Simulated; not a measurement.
CH$_{4}$FIn (SMILES F[CH2][InH2])

```json
{"atom": "F", "x (Å)": "-1.8596", "y (Å)": "0.1013", "z (Å)": "-0.6309"}
{"atom": "C", "x (Å)": "-0.6444", "y (Å)": "-0.5622", "z (Å)": "-0.4971"}
{"atom": "In", "x (Å)": "0.8212", "y (Å)": "0.6285", "z (Å)": "0.5924"}
{"atom": "H", "x (Å)": "-0.2785", "y (Å)": "-0.8042", "z (Å)": "-1.5008"}
{"atom": "H", "x (Å)": "-0.8316", "y (Å)": "-1.5110", "z (Å)": "0.0172"}
{"atom": "H", "x (Å)": "0.3978", "y (Å)": "2.1909", "z (Å)": "1.1778"}
{"atom": "H", "x (Å)": "2.3950", "y (Å)": "-0.0433", "z (Å)": "0.8413"}
```

Geometry: PBE0-D4/def2-TZVP; core potentials replace the inner electrons of In.

Theory: RKS PBE0-D4/def2-TZVPP.

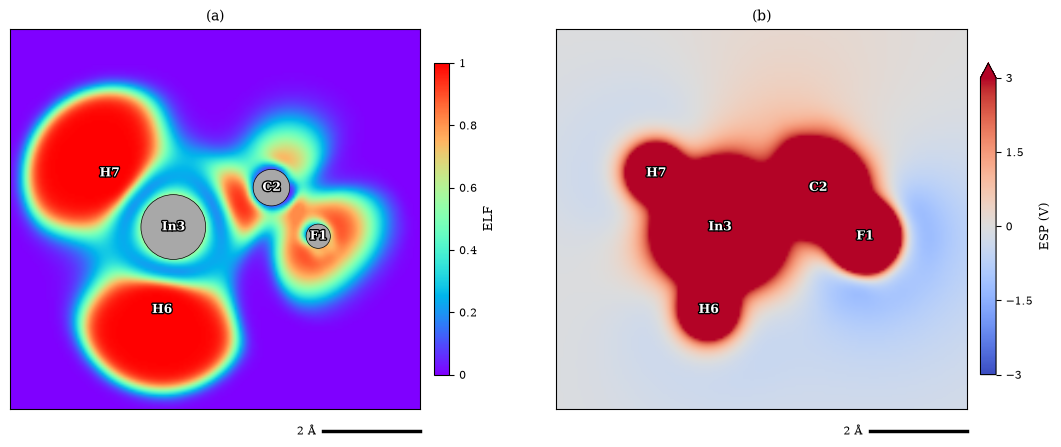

Figure 1. (a) electron localisation function; (b) electrostatic potential on the plane of atoms C2, In3 and H7. Grey discs cover the atomic cores in the ELF map.

What do the fields say about this system?

- Atoms in the plane: F, C, In and H.
- C–F (1.39 Å): the ELF peaks at about 0.80 between the atoms, as expected for a shared but strongly polarised pair.
- C–In (2.18 Å): the ELF peaks at about 0.95 in the valence shell of C, 0.7 Å from its nucleus, and drops to about 0.20 between the two atoms.
- In–H (1.72 Å): the ELF climbs to about 1 towards the hydrogen.
- The ELF also peaks beside F1, away from the bonds: lone-pair regions.
- In this plane, outside the dense part of the molecule, the potential is most negative (−1.2 V) near F1.

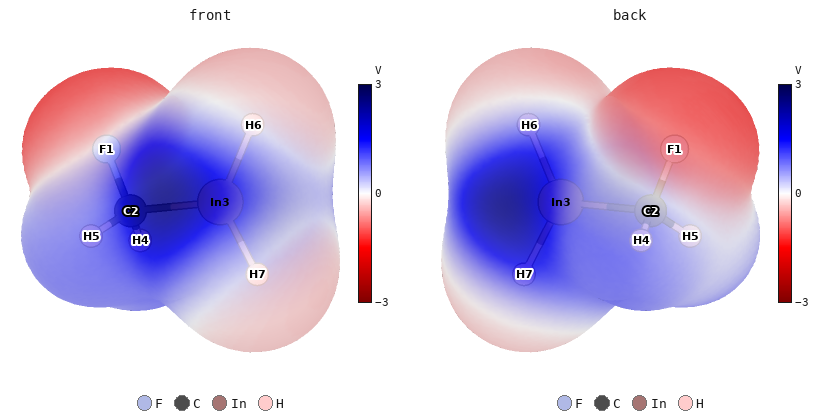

Figure 2. The molecular electrostatic potential painted on the density surface at 0.001 e/bohr³, seen from the front and from behind; red is negative and blue positive.

Where is the surface potential most negative and most positive?

The most negative region (about −1.0 V) lies over F1, the most positive (about +2.4 V) over In3.

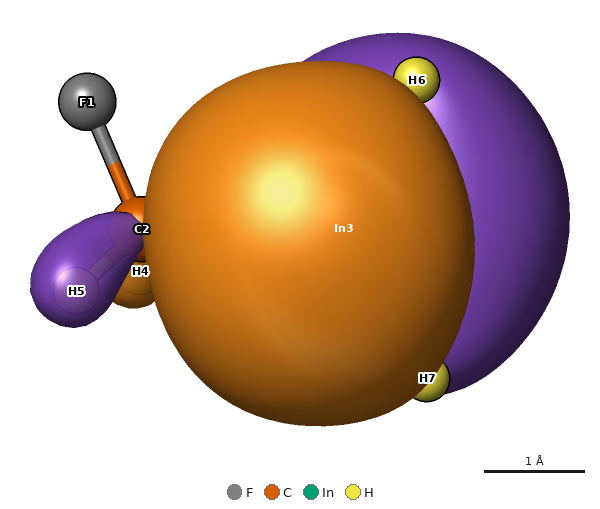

Figure 3. The LUMO at ±0.08 Å⁻³ᐟ² (orange and purple are the two phases), seen at a tilt.

Where does this orbital lie, and at what energy?

It lies mainly on In3 (about 85 %). Its energy is −1.79 eV.

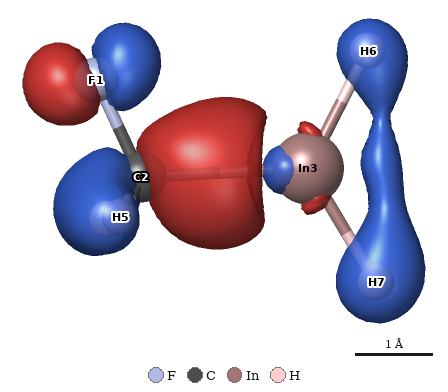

Figure 4. The HOMO at ±0.15 Å⁻³ᐟ² (red and blue are the two phases), seen across its widest extent.

What is the character of this orbital?

Its weight (Hirshfeld) is mainly on C2 (about 35 %), In3 (about 25 %), F1 (about 20 %) and H7 (about 10 %). Its energy is −7.35 eV.

Time and hardware: the PBE0-D4/def2-TZVPP single point behind this (7 atoms in its input) took 2.9 s on 2 threads of Intel Xeon at 2.7 GHz. The command was `dft run in.yaml --threads 2 --pin off --events-out ev --progress --plain --max-ram 4352MiB`. The host was shared, so the time is rough. The program was a development build.
